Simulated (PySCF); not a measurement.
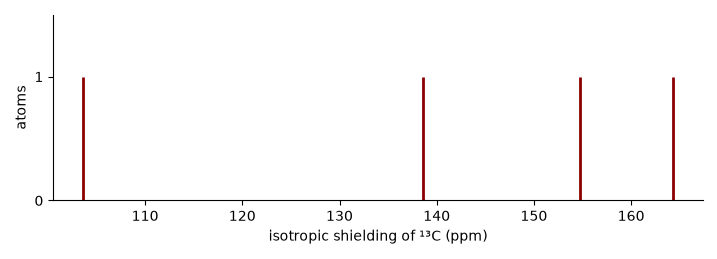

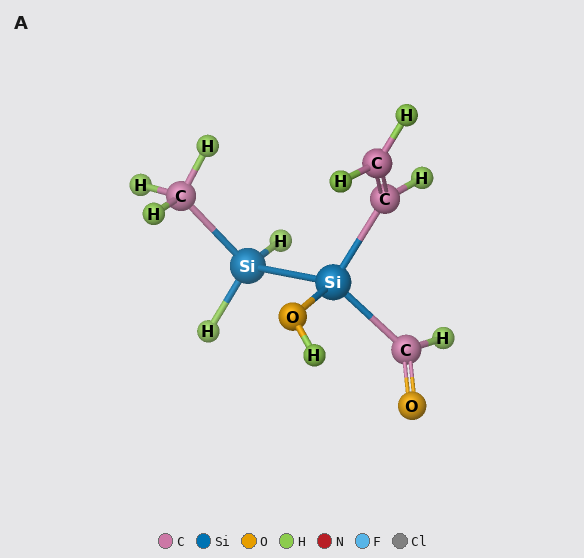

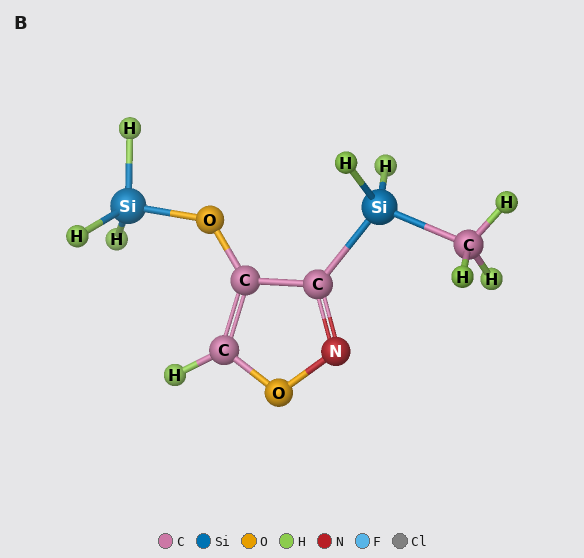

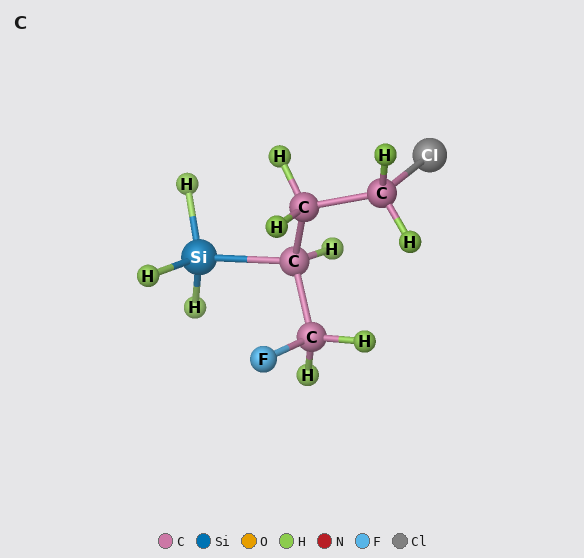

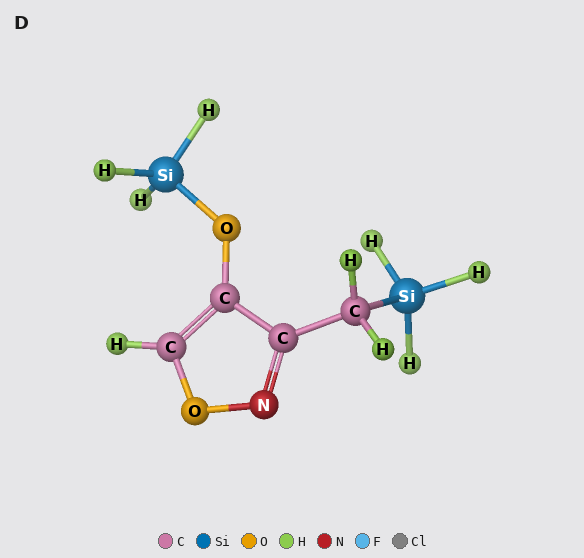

The sticks are computed shieldings of one of the molecules, for one fixed geometry (GFN2-xTB) without averaging over rotations. Low shielding means a high chemical shift. Method: GIAO PBE0/pcSseg-1 NMR shielding, non-relativistic, gas phase (PySCF 2.14.0).

Match the spectrum to a structure.

C, `FC[C@@H]([SiH3])CCCl`. Its 4 C atoms give lines at 103.6, 138.5, 154.7, 164.3 ppm.

The geometry is semi-empirical. Around Si such bond lengths and angles can be off by a tenth of an ångström or more and by several degrees, and values that hang on the shape move with them.

Timing: 4 timed runs behind this (PBE0/pcSseg-1 NMR shielding; inputs of 17 to 18 atoms) took 51 to 79 s of wall time each, on one thread of Arm Neoverse N1. The hosts were shared with other jobs.
